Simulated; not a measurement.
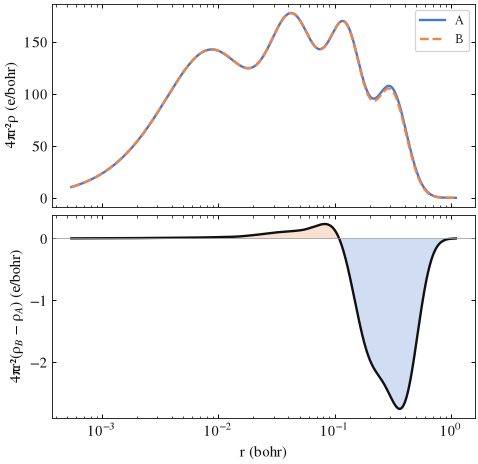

Two charge states of uranium were computed: U³⁷⁺ in [Kr] 4d10 4f9 (4f5/2: 6, 4f7/2: 3); U³⁸⁺ in [Kr] 4d10 4f8 (4f5/2: 6, 4f7/2: 2). All numbers are computed, not measured: Dirac Kohn-Sham, PBE, spin-unpolarised, spherical densities, point nucleus (the in-house radial solver).

The plot shows both radial densities and the radial density of run B less that of run A; on the logarithmic r axis, areas aren't charges.

**Which run is A and which is B? Where does the charge move?**

A is U³⁷⁺ in [Kr] 4d10 4f9 (4f5/2: 6, 4f7/2: 3); B is U³⁸⁺ in [Kr] 4d10 4f8 (4f5/2: 6, 4f7/2: 2). B holds hardly more charge than A anywhere and 1.0 electrons fewer where it is negative (most at r = 0.36 bohr), a net change of −1. The energy of B less that of A is 1619 eV.

Time and hardware: of two timed runs behind this, the shorter needed 0.07 s of wall time and the longer 0.08 s, on one thread (processor not recorded).
